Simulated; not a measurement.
## C$_{6}$F$_{6}$ (charge −1): single-point calculation

System: C$_{6}$F$_{6}$, charge −1, multiplicity 2, SMILES F[C]1C(F)=C(F)C(F)=C(F)[C-]1F.
Method: UKS PBE-D4/def2-TZVPPD.

The geometry comes from this level: PBE0-D4/def2-TZVPD.

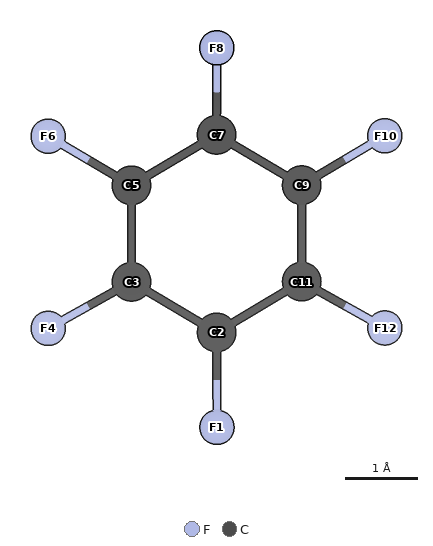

The structure as given in the input (ball-and-stick view, seen on its broad side; atoms are numbered from 1 in the order of the input). Bond lengths as drawn: C–C 1.37 to 1.40 Å and C–F 1.36 to 1.38 Å.

Input:
```yaml
crystal:
  periodic: [false, false, false]
  atoms:
    - { symbol: F, position_ang: [-2.61453934, -0.60636616, 0.499614] }
    - { symbol: C, position_ang: [-1.35863867, -0.33286078, -0.0036545] }
    - { symbol: C, position_ang: [-0.9471567, 0.99659264, -0.10585162] }
    - { symbol: F, position_ang: [-1.88066607, 1.95864932, -0.35531351] }
    - { symbol: C, position_ang: [0.37963722, 1.32096032, -0.11209982] }
    - { symbol: F, position_ang: [0.76170615, 2.60472786, -0.36734013] }
    - { symbol: C, position_ang: [1.35896994, 0.3315779, -0.01652534] }
    - { symbol: F, position_ang: [2.60384486, 0.66944981, 0.47490021] }
    - { symbol: C, position_ang: [0.94794568, -1.00054684, 0.04438997] }
    - { symbol: F, position_ang: [1.88535946, -1.9853941, -0.05834822] }
    - { symbol: C, position_ang: [-0.37884899, -1.32491013, 0.05070585] }
    - { symbol: F, position_ang: [-0.75702353, -2.63140985, -0.04534687] }
magnetization:
  spin_polarized: true
  initial_magnetization: 1
total_charge: -1
basis:
  gaussian: { orbitals: def2-TZVPPD.json }
hamiltonian:
  xc: pbe
  dispersion: d4
```

Hardware: 8 threads of Intel Xeon @ 2.50GHz (Skylake/Cascade Lake), 189 GiB of memory available, shared host.

Command:
```bash
dft run input.yaml --threads 8 --pin off --max-ram 22528MiB --backend cpu --events-out ev --progress --plain --runs-dir out
```

Output:
```
Engine: dft, x86_64-unknown-linux-gnu
Functional definition: PBE
  parameter kappa = 0.804
  parameter beta = 0.06672455060314922
  exchange = pbe_x(kappa = kappa, mu = beta*pi^2/3)
  correlation = pbe_c(beta = beta)
2226 factors; their error is unknown
mean field evaluation 1: about -22501.4428 eV, gradient 4.2e1 eV
mean field evaluation 2: about -22483.3410 eV, gradient 7.4e1 eV
mean field evaluation 4: about -22508.9141 eV, gradient 5.2e0 eV
mean field evaluation 8: about -22508.9969 eV, gradient 1.3e-1 eV
mean field evaluation 16: about -22508.9559 eV, gradient 5.7e-4 eV
mean field -22508.95592182 eV, -827.1888730087 hartree, gradient 6.9e-5 eV, S^2 0.753105; 0 other end points of the search recorded, 0 dependent functions left out
reference -22508.95598915 eV, -827.1888754831 hartree; 46, 45 occupied and 416, 417 virtual orbitals, 2226 factors
Total energy: -22509.34907399 eV, -827.2033210844 hartree
```

Results in brief:

- outcome: converged
- total energy: −22509.3491 eV
- mean-field energy: −22508.9560 eV
- ⟨S²⟩: 0.753
- SCF solution under orbital rotations: stable
- wall time: 21 s (CPU time 2.3 min)
- peak memory: 1.4 GiB
